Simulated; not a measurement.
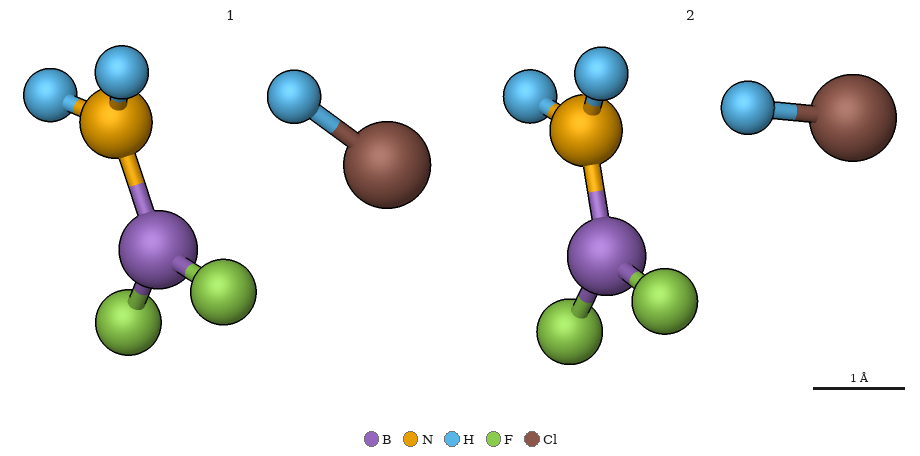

Two geometries of BNH₃ClF₂, drawn at one scale. One is the start of a relaxation, the other its converged end. The picture is a ball-and-stick view, seen at a tilt.

Method: RKS CAM-B3LYP-D4/def2-SVP. (no spin polarisation; force threshold 0.03 eV/Å; at most 50 steps)

### Which of the two is the end point?

Structure 2 is the relaxed one. The run was meant to prepare an end point of a later path (reaction) calculation, from a guessed geometry; whether the relaxed structure still is that end point isn't judged here. The atom that moves furthest after the best rigid fit is the Cl atom (0.54 Å). By element the largest moves are Cl 0.54 Å, F 0.26 Å, H 0.24 Å, B 0.17 Å, N 0.15 Å. Among the contacts that change: B–N 1.476 → 1.407 Å, Cl–H 1.333 → 1.300 Å. Over 8 geometry steps the energy falls by 3.61 kcal/mol. The largest force component goes from 2.2 to 0.02 eV/Å.

Limits of the set-up: the start holds two separate molecules, 2.3 Å apart at their closest, whose relative position is a soft coordinate.

Cost: the CAM-B3LYP-D4/def2-SVP relaxation behind this (8 atoms in its input) needed 11 s on 4 threads of Arm Neoverse V2, with a peak memory of 0.2 GiB. Command: `dft run input.yaml --threads 4 --pin off --max-ram 5120MiB --backend cpu --events-out ev --progress --plain --runs-dir out`. The host was shared with other jobs. The program was a development build.
